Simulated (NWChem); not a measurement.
Run report: CH$_{2}$I$_{2}$ (charge +1), single-point calculation

The run: single-point calculation of CH$_{2}$I$_{2}$, charge +1, multiplicity 2. Method and program: SVWN5/def2-SVP, UKS, core potentials def2-SVP (NWChem 7.3.0).

The geometry is that of the parent species in another charge or spin state. The geometry comes from this level: PBE0-D4/def2-TZVP.

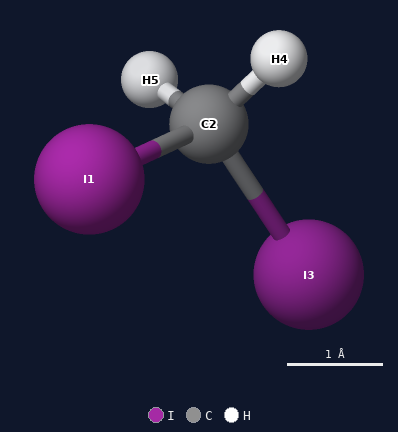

The structure as given in the input (ball-and-stick view, seen at a tilt; atoms are numbered from 1 in the order of the input). Bond lengths as drawn: C–H 1.08 Å and C–I 2.12 Å.

**Key numbers**

| quantity | value |
| --- | --- |
| outcome | converged |
| total energy | −633.135671 hartree |
| basis functions | 76 |
| ⟨S²⟩ | 0.751 |
| hardware | 1 thread of Intel Xeon (Sapphire Rapids), 16 GiB of memory available, shared host |
| wall time | 26 s |
| peak memory | 0.12 GiB |

**Input file**
```
start ch2i2
memory stack 880 mb heap 220 mb global 1100 mb
charge 1

geometry noautosym nocenter noautoz
  I     -0.649400    -0.998600     1.624400
  C     -0.133200     0.090700    -0.122200
  I      1.923900     0.045000    -0.642100
  H     -0.403500     1.126400     0.047700
  H     -0.688000    -0.337100    -0.949100
end

basis "ao basis" spherical bse
  * library def2-SVP
end

ecp bse
  I library def2-SVP
end

dft
  xc slater vwn_5
  mult 2
  grid fine
  convergence energy 1e-08
  iterations 100
  mulliken
  noprint "final vectors analysis"
end

task dft energy
```

Launch command:
```bash
nwchem ch2i2.nw > ch2i2.out
```

**Log**
```
Northwest Computational Chemistry Package (NWChem) 7.3.0
             --------------------------------------------------------

           Job information
           ---------------

    nwchem branch   = 7.3.0
    use scalapack   = T
    input           = ch2i2.nw
    prefix          = ch2i2.
    data base       = ./ch2i2.db
    status          = startup
    nproc           =        1

           Memory information
           ------------------

    heap     =     28835834 doubles =      220.0 Mbytes
    stack    =    115343359 doubles =      880.0 Mbytes
    global   =    144179200 doubles =     1100.0 Mbytes (distinct from heap & stack)
    total    =    288358393 doubles =     2200.0 Mbytes
    verify   = yes
    hardfail = no

           Directory information
           ---------------------

  0 permanent = .
  0 scratch   = .

                                NWChem Input Module
                                -------------------

 Scaling coordinates for geometry "geometry" by  1.889725989
 (inverse scale =  0.529177249)

                             Geometry "geometry" -> ""
                             -------------------------

 Output coordinates in angstroms (scale by  1.889725989 to convert to a.u.)

  No.       Tag          Charge          X              Y              Z
 ---- ---------------- ---------- -------------- -------------- --------------
    1 I                   53.0000    -0.64940000    -0.99860000     1.62440000
    2 C                    6.0000    -0.13320000     0.09070000    -0.12220000
    3 I                   53.0000     1.92390000     0.04500000    -0.64210000
    4 H                    1.0000    -0.40350000     1.12640000     0.04770000
    5 H                    1.0000    -0.68800000    -0.33710000    -0.94910000

      Atomic Mass
      -----------

      I                126.900400
      C                 12.000000
      H                  1.007825

 Effective nuclear repulsion energy (a.u.)     621.6573391071

            Nuclear Dipole moment (a.u.)
            ----------------------------
        X                 Y               Z
 ---------------- ---------------- ----------------
   124.0752510130   -92.9883136379    95.2937793439

            XYZ format geometry
            -------------------
     5
 geometry
 I                    -0.64940000    -0.99860000     1.62440000
 C                    -0.13320000     0.09070000    -0.12220000
 I                     1.92390000     0.04500000    -0.64210000
 H                    -0.40350000     1.12640000     0.04770000
 H                    -0.68800000    -0.33710000    -0.94910000

 ==============================================================================
                                internuclear distances
 ------------------------------------------------------------------------------
       center one      |      center two      | atomic units |  angstroms
 ------------------------------------------------------------------------------
    2 C                |   1 I                |     4.01034  |     2.12218
    3 I                |   2 C                |     4.01052  |     2.12227
    4 H                |   2 C                |     2.04807  |     1.08379
    5 H                |   2 C                |     2.04805  |     1.08378
 ------------------------------------------------------------------------------
                         number of included internuclear distances:          4
 ==============================================================================

 ==============================================================================
                                 internuclear angles
 ------------------------------------------------------------------------------
        center 1       |       center 2       |       center 3       |  degrees
 ------------------------------------------------------------------------------
    1 I                |   2 C                |   3 I                |   115.24
    1 I                |   2 C                |   4 H                |   107.51
    1 I                |   2 C                |   5 H                |   107.51
    3 I                |   2 C                |   4 H                |   107.50
    3 I                |   2 C                |   5 H                |   107.50
    4 H                |   2 C                |   5 H                |   111.66
 ------------------------------------------------------------------------------
                            number of included internuclear angles:          6
 ==============================================================================

 Summary of "ao basis" -> "" (spherical)
 ------------------------------------------------------------------------------
       Tag                 Description            Shells   Functions and Types
 ---------------- ------------------------------  ------  ---------------------
 *                          def2-SVP                  on all atoms

                 ECP       "ecp basis" -> "" (cartesian)
                -----
  [basis functions not shown]

                                 NWChem DFT Module
                                 -----------------

                      Basis "ao basis" -> "ao basis" (spherical)
                      -----
  [basis functions not shown]

 Summary of "ao basis" -> "ao basis" (spherical)
 ------------------------------------------------------------------------------
       Tag                 Description            Shells   Functions and Types
 ---------------- ------------------------------  ------  ---------------------
 I                          def2-SVP                10       26   4s4p2d
 C                          def2-SVP                 6       14   3s2p1d
 H                          def2-SVP                 3        5   2s1p

 Summary of "ao basis" -> "ao basis" (spherical)
 ------------------------------------------------------------------------------
       Tag                 Description            Shells   Functions and Types
 ---------------- ------------------------------  ------  ---------------------
 I                          def2-SVP                10       26   4s4p2d
 C                          def2-SVP                 6       14   3s2p1d
 H                          def2-SVP                 3        5   2s1p

  Caching 1-el integrals
  itol2e modified to match energy
  convergence criterion.
  tol_rho modified to match energy
  convergence criterion.

            General Information
            -------------------
          SCF calculation type: DFT
          Wavefunction type:  spin polarized.
          No. of atoms     :     5
          No. of electrons :    57
           Alpha electrons :    29
            Beta electrons :    28
          Charge           :     1
          Spin multiplicity:     2
          Use of symmetry is: off; symmetry adaption is: off
          Maximum number of iterations: 100
          AO basis - number of functions:    76
                     number of shells:    32
          Convergence on energy requested:  1.00D-08
          Convergence on density requested:  1.00D-05
          Convergence on gradient requested:  5.00D-04

              XC Information
              --------------
                        Slater Exchange Functional  1.000 local
                      VWN V Correlation Functional  1.000 local

             Grid Information
             ----------------
          Grid used for XC integration:  fine
          Radial quadrature: Mura-Knowles
          Angular quadrature: Lebedev.
          Tag              B.-S. Rad. Rad. Pts. Rad. Cut. Ang. Pts.
          ---              ---------- --------- --------- ---------
          I                   1.40      141          11.0       974
          C                   0.70       70           8.0       590
          H                   0.35       60           9.0       590
          Grid pruning is: on
          Number of quadrature shells:   472
          Spatial weights used:  Erf1

          Convergence Information
          -----------------------
          Convergence aids based upon iterative change in
          total energy or number of iterations.
          Levelshifting, if invoked, occurs when the
          HOMO/LUMO gap drops below (HL_TOL):  1.00D-02
          DIIS, if invoked, will attempt to extrapolate
          using up to (NFOCK): 10 stored Fock matrices.

                    Damping( 0%)  Levelshifting(0.5)       DIIS
                  --------------- ------------------- ---------------
          dE  on:    start            ASAP                start
          dE off:    2 iters        100 iters           100 iters

      Screening Tolerance Information
      -------------------------------
          Density screening/tol_rho:  1.00D-11
          AO Gaussian exp screening on grid/accAOfunc:  18
          CD Gaussian exp screening on grid/accCDfunc:  20
          XC Gaussian exp screening on grid/accXCfunc:  20
          Schwarz screening/accCoul:  1.00D-09

      Superposition of Atomic Density Guess
      -------------------------------------

 Sum of atomic energies:        -732.87760829

 Renormalizing density from      58.00 to     57

      Non-variational initial energy
      ------------------------------

 Total energy =    -629.392802
 1-e energy   =   -1446.325611
 2-e energy   =     623.790005
 HOMO         =      -0.582788
 LUMO         =      -0.311525

   Time after variat. SCF:      0.5

     ---------------------------------------------
      Total Density - Mulliken Population Analysis
     ---------------------------------------------

    Atom       Charge   Shell Charges
 -----------   ------   -------------------------------------------------------
    1 I   25    24.75   0.23  1.83  1.38  0.52  3.16  2.91  2.78  1.91  9.88  0.16
    2 C    6     6.07   1.99  0.97  0.34  1.67  1.08  0.02
    3 I   25    24.75   0.23  1.83  1.38  0.52  3.16  2.91  2.78  1.91  9.88  0.16
    4 H    1     0.72   0.59  0.10  0.02
    5 H    1     0.72   0.59  0.10  0.02

     --------------------------------------------
      Spin Density - Mulliken Population Analysis
     --------------------------------------------

    Atom       Charge   Shell Charges
 -----------   ------   -------------------------------------------------------
    1 I   25     0.39   0.00  0.00  0.00  0.00  0.02 -0.01  0.23  0.16  0.00  0.00
    2 C    6     0.09   0.00  0.00  0.00  0.08  0.01  0.00
    3 I   25     0.39   0.00  0.00  0.00  0.00  0.02 -0.01  0.23  0.16  0.00  0.00
    4 H    1     0.06   0.05  0.01  0.00
    5 H    1     0.06   0.05  0.01  0.00
   Time prior to 1st pass:      0.5

 Grid_pts file          = ./ch2i2.gridpts.0
 Record size in doubles =  12289        No. of grid_pts per rec  =   3070
 Max. records in memory =    166        Max. recs in file   = *********

           Memory utilization after 1st SCF pass:
           Heap Space remaining (MW):        0.00                  54
          Stack Space remaining (MW):      115.34           115342548

   convergence    iter        energy       DeltaE   RMS-Dens  Diis-err    time
 ---------------- ----- ----------------- --------- --------- ---------  ------
 d= 0,ls=0.0,diis     1   -633.0255284314 -8.26D+02  1.06D-02  3.02D-01     1.7
                                                     1.90D-02  3.11D-01
 d= 0,ls=0.0,diis     2   -632.7573698910  2.68D-01  9.91D-03  7.04D-01     2.9
                                                     9.71D-03  6.76D-01
 d= 0,ls=0.5,diis     3   -633.0862772522 -3.29D-01  1.49D-03  8.63D-02     4.0
                                                     1.45D-03  8.46D-02
 d= 0,ls=0.5,diis     4   -633.1256522883 -3.94D-02  6.26D-04  1.52D-02     5.1
                                                     6.07D-04  1.51D-02
 d= 0,ls=0.5,diis     5   -633.1330328078 -7.38D-03  3.36D-04  3.67D-03     6.3
                                                     3.45D-04  3.78D-03
  Resetting Diis
 d= 0,ls=0.5,diis     6   -633.1349076925 -1.87D-03  1.98D-04  9.57D-04     7.5
                                                     2.04D-04  9.99D-04
 d= 0,ls=0.5,diis     7   -633.1354212014 -5.14D-04  2.59D-04  2.86D-04     8.5
                                                     2.64D-04  3.03D-04
 d= 0,ls=0.5,diis     8   -633.1355679893 -1.47D-04  1.14D-04  1.87D-04     9.6
                                                     1.10D-04  1.74D-04
 d= 0,ls=0.5,diis     9   -633.1356343232 -6.63D-05  5.88D-05  5.92D-05    10.6
                                                     5.21D-05  5.28D-05
 d= 0,ls=0.5,diis    10   -633.1356608509 -2.65D-05  3.24D-05  1.47D-05    11.7
                                                     2.64D-05  1.27D-05
 d= 0,ls=0.5,diis    11   -633.1356681199 -7.27D-06  2.01D-05  3.40D-06    12.7
                                                     1.48D-05  2.72D-06
 d= 0,ls=0.5,diis    12   -633.1356701728 -2.05D-06  1.31D-05  8.83D-07    14.3
                                                     9.10D-06  6.50D-07
 d= 0,ls=0.5,diis    13   -633.1356708499 -6.77D-07  9.18D-06  2.66D-07    16.0
                                                     6.17D-06  1.76D-07
 d= 0,ls=0.5,diis    14   -633.1356711271 -2.77D-07  6.47D-06  9.24D-08    17.4
                                                     4.35D-06  5.64D-08
 d= 0,ls=0.5,diis    15   -633.1356712548 -1.28D-07  4.64D-06  3.93D-08    18.6
                                                     3.12D-06  2.31D-08
 d= 0,ls=0.5,diis    16   -633.1356713187 -6.40D-08  3.38D-06  2.00D-08    19.7
                                                     2.32D-06  1.26D-08
 d= 0,ls=0.5,diis    17   -633.1356713540 -3.52D-08  2.49D-06  1.09D-08    21.1
                                                     1.74D-06  7.31D-09
 d= 0,ls=0.5,diis    18   -633.1356713735 -1.96D-08  1.85D-06  6.24D-09    22.3
                                                     1.34D-06  4.73D-09
 d= 0,ls=0.5,diis    19   -633.1356713850 -1.14D-08  1.37D-06  3.52D-09    23.4
                                                     1.02D-06  3.01D-09
 d= 0,ls=0.5,diis    20   -633.1356713915 -6.56D-09  1.02D-06  2.11D-09    24.4
                                                     7.94D-07  2.10D-09

         Total DFT energy =     -633.135671395501
      One electron energy =    -1459.713501098739
           Coulomb energy =      682.502603840808
    Exchange-Corr. energy =      -49.067578001814
 Nuclear repulsion energy =      193.142803864244

 Numeric. integr. density =       56.999998711469

     Total iterative time =     24.9s

     ---------------------------------------------
      Total Density - Mulliken Population Analysis
     ---------------------------------------------

    Atom       Charge   Shell Charges
 -----------   ------   -------------------------------------------------------
    1 I   25    24.49   0.23  1.83  1.46  0.46  3.10  2.94  2.57  1.86  9.77  0.28
    2 C    6     6.47   1.98  0.93  0.40  2.03  1.11  0.02
    3 I   25    24.49   0.23  1.83  1.46  0.46  3.10  2.94  2.57  1.86  9.77  0.28
    4 H    1     0.77   0.68  0.07  0.02
    5 H    1     0.77   0.68  0.07  0.02

     --------------------------------------------
      Spin Density - Mulliken Population Analysis
     --------------------------------------------

    Atom       Charge   Shell Charges
 -----------   ------   -------------------------------------------------------
    1 I   25     0.51  -0.00 -0.00  0.00 -0.00  0.02 -0.02  0.31  0.20 -0.00  0.00
    2 C    6    -0.02  -0.00 -0.00 -0.00 -0.01 -0.01  0.00
    3 I   25     0.51  -0.00 -0.00  0.00 -0.00  0.02 -0.02  0.31  0.20 -0.00  0.00
    4 H    1    -0.00  -0.00  0.00 -0.00
    5 H    1    -0.00  -0.00  0.00 -0.00

     -------------------------------------------
      Total Density - Lowdin Population Analysis
     -------------------------------------------

    Atom       Charge   Shell Charges
 -----------   ------   -------------------------------------------------------
    1 I   25    24.42   0.74  1.25  1.12  0.76  3.17  2.77  2.42  2.13  9.46  0.60
    2 C    6     6.31   1.96  0.65  0.39  1.81  1.43  0.06
    3 I   25    24.42   0.74  1.25  1.12  0.76  3.17  2.77  2.42  2.13  9.46  0.60
    4 H    1     0.93   0.61  0.24  0.08
    5 H    1     0.93   0.61  0.24  0.08

     ------------------------------------------
      Spin Density - Lowdin Population Analysis
     ------------------------------------------

    Atom       Charge   Shell Charges
 -----------   ------   -------------------------------------------------------
    1 I   25     0.51   0.00  0.00  0.00  0.00  0.03  0.00  0.26  0.21 -0.00  0.00
    2 C    6    -0.01  -0.00 -0.00 -0.00 -0.01 -0.00  0.00
    3 I   25     0.51   0.00  0.00  0.00  0.00  0.03  0.00  0.26  0.21 -0.00  0.00
    4 H    1    -0.00  -0.00  0.00 -0.00
    5 H    1    -0.00  -0.00  0.00 -0.00

   alpha - beta orbital overlaps
   -----------------------------

   alpha      1      2      3      4      5      6      7      8      9     10
    beta      1      2      3      4      5      6      7      8      9     10
 overlap   1.000  1.000  1.000  0.993  0.993  0.993  0.993  1.000  1.000  0.984

   alpha     11     12     13     14     15     16     17     18     19     20
    beta     11     12     13     14     15     16     17     18     19     20
 overlap   0.984  0.980  0.980  0.990  0.990  0.990  0.990  0.996  0.996  0.999

   alpha     21     22     23     24     25     26     27     28     29     30
    beta     21     22     23     24     25     26     29     27     28     30
 overlap   1.000  0.999  1.000  0.999  1.000  0.999  1.000  1.000  1.000  1.000

   alpha     31     32     33     34     35     36     37     38     39     40
    beta     31     32     33     34     35     36     37     38     40     39
 overlap   1.000  1.000  1.000  0.999  0.999  0.999  1.000  0.997  0.999  0.998

   alpha     41     42     43     44     45     46     47     48     49     50
    beta     41     42     43     44     45     46     47     48     49     50
 overlap   0.994  0.961  0.994  0.963  0.915  0.915  0.994  0.996  0.999  0.999

   alpha     51     52     53     54     55     56     57     58     59     60
    beta     51     53     52     54     55     56     57     58     59     60
 overlap   0.999  0.999  1.000  0.999  1.000  1.000  1.000  1.000  1.000  1.000

   alpha     61     62     63     64     65     66     67     68     69     70
    beta     61     62     63     64     65     66     67     68     69     70
 overlap   1.000  1.000  1.000  1.000  1.000  1.000  1.000  1.000  1.000  1.000

   alpha     71     72     73     74     75     76
    beta     71     72     73     74     75     76
 overlap   1.000  1.000  1.000  1.000  1.000  1.000

     --------------------------
     Expectation value of S2:
     --------------------------
      <S2> =      0.7508 (Exact =     0.7500)

 center of mass
 --------------
 x =   1.12216664 y =  -0.84057544 z =   0.86280950

 moments of inertia (a.u.)
 ------------------
        1456.038953457789        -584.412941080707        1294.184385076869
        -584.412941080707        2721.390421585955         553.086546113682
        1294.184385076869         553.086546113682        1803.184932723062

     Multipole analysis of the density
     ---------------------------------

     L   x y z        total         alpha         beta         nuclear
     -   - - -        -----         -----         ----         -------
     0   0 0 0      1.000000    -29.000000    -28.000000     58.000000

     1   1 0 0      0.703510    -28.553746    -27.381234     56.638489
     1   0 1 0     -0.532558     21.438387     20.560173    -42.531118
     1   0 0 1      0.530066    -21.845819    -20.942115     43.318000

     2   2 0 0    -31.897668   -206.501340   -196.145649    370.749322
     2   1 1 0      1.511061    -32.244586    -30.814886     64.570533
     2   1 0 1     -5.150887    100.733358     95.967104   -201.851349
     2   0 2 0    -39.504588    -68.659687    -65.165445     94.320544
     2   0 1 1     -4.139278     72.933010     69.228285   -146.300573
     2   0 0 2    -34.528938   -159.212534   -151.241321    275.924917

 Task  times  cpu:       25.5s     wall:       25.5s
 Total times  cpu:       25.5s     wall:       25.5s
```

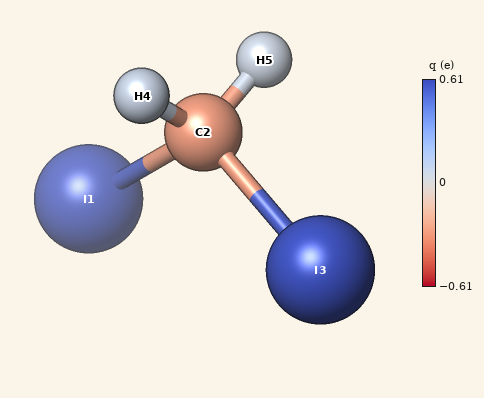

Löwdin charges, as the colour of each atom (ball-and-stick view, seen at a tilt; atoms are numbered from 1 in the order of the input). By element: I +0.58, C −0.31 and H +0.07 e.
